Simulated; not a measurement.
# AlF3···H2O: what the fields show

Input file:

```
crystal:
  periodic: [false, false, false]
  atoms:
    - { symbol: Al, position_ang: [0.0, 0.0, 0.0] }
    - { symbol: O, position_ang: [0.0, 0.0, 2.13] }
    - { symbol: H, position_ang: [-0.9095, -0.2814, 2.4671] }
    - { symbol: F, position_ang: [1.4635, 0.0, -0.845] }
    - { symbol: F, position_ang: [-1.4635, 0.0, -0.845] }
    - { symbol: F, position_ang: [0.0892, 1.8864, 0.6275] }
    - { symbol: H, position_ang: [0.0593, 1.2535, 1.7062] }
basis:
  gaussian: { orbitals: def2-SVP }
hamiltonian:
  xc: hf
relax:
  f_tol: 0.15
  max_steps: 25
  restrain:
    - { distance: [0, 5], at: 1.69, k: 30.0 }
    - { distance: [6, 1], at: 1.01, k: 30.0 }
    - { distance: [0, 1], at: 2.98, k: 30.0 }
    - { distance: [6, 5], at: 2.12, k: 30.0 }
output:
  orbitals: {}
```

Run with:

```sh
dft run input.yaml --threads 1 --pin off --max-ram 2048MiB --backend cpu --events-out ev --progress --plain --runs-dir out
```

The fields are those of the run's last geometry, not of the input's.

Not at a stationary point (largest force 1.4 eV/Å).

The calculation used an electronic-structure code, RHF/def2-SVP.

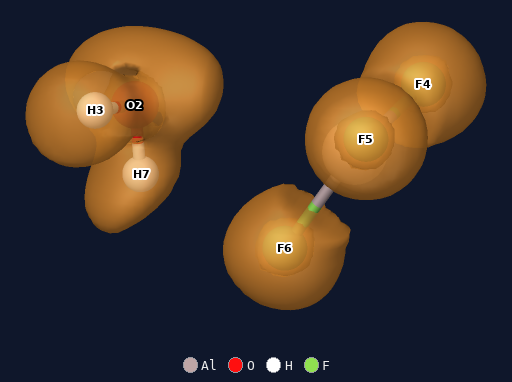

Figure 1. Isosurface of the electron localisation function at 0.75 (orange), seen from one side. Core shells and regions of very low density are left out.

> Identify the bonds, lone pairs and shells in this picture.

At this value the surface marks out three regions wrapped around F (the valence shell of each) and one joined region spread over several atoms (H, O), in which their bonds and any lone pairs are merged.


Al1···O2 (2.96 Å): the ELF is about 0.05 at the midpoint. Al–F (1.63 Å): the ELF peaks at about 0.85 in the valence shell of F, 0.5 Å from its nucleus, and is about 0.30 at the midpoint.

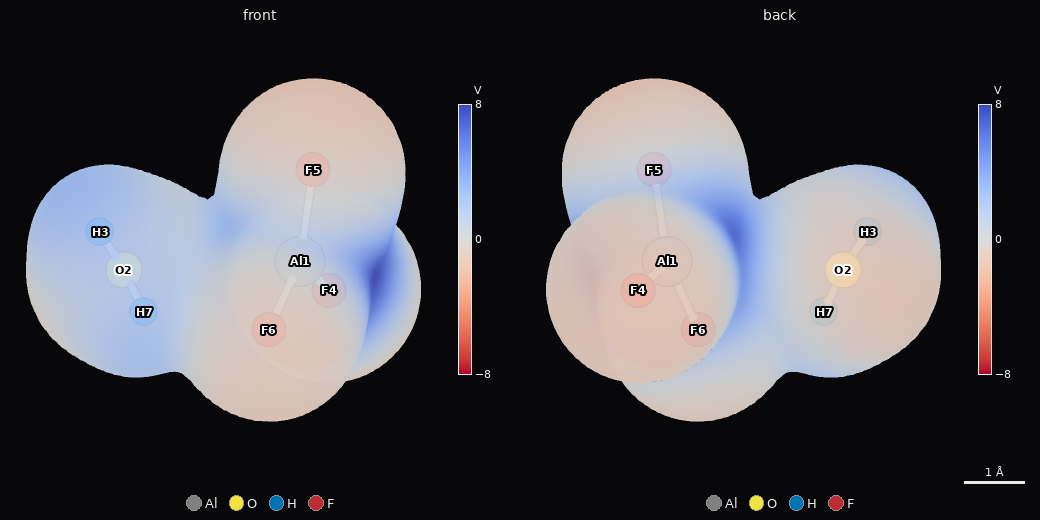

Figure 2. The molecular electrostatic potential painted on the density surface at 0.002 e/bohr³, seen from the front and from behind; red is negative and blue positive.

> Describe the electrostatic potential map.

The most negative region (about −1.4 V) lies over F4, the most positive (about +6.8 V) over Al1.

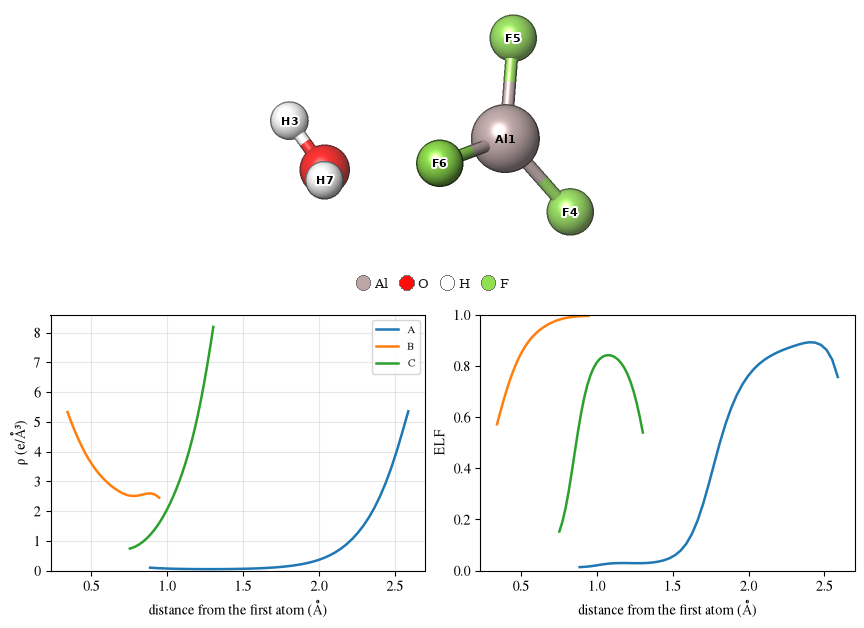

Figure 3. Total electron density and electron localisation function along straight lines between neighbouring atoms. The curves leave out the atomic cores. The structure is drawn too.

> Which curve belongs to which contact (Al–F, Al–O and O–H)? The first atom named is at distance zero.

Curve A: Al1···O2 (2.96 Å): the density falls to about 0.05 e/Å³ on the way; the ELF is about 0.05 at the midpoint. Curve B: O–H (0.95 Å): ρ is about 3.8 e/Å³ halfway; the ELF climbs to about 1 towards the hydrogen, as it does in any bond to H: a covalent bond by its length. Curve C: Al–F (1.63 Å): ρ at the midpoint is about 0.88 e/Å³; the ELF peaks at about 0.85 in the valence shell of F, 0.5 Å from its nucleus, and is about 0.30 at the midpoint.

Cost: a run of the calculation behind this (7 atoms in its input) needed 11 s on one thread of Arm Neoverse V2, with a peak memory of 0.15 GiB. The host was shared, so the time is rough. The program was a development build.
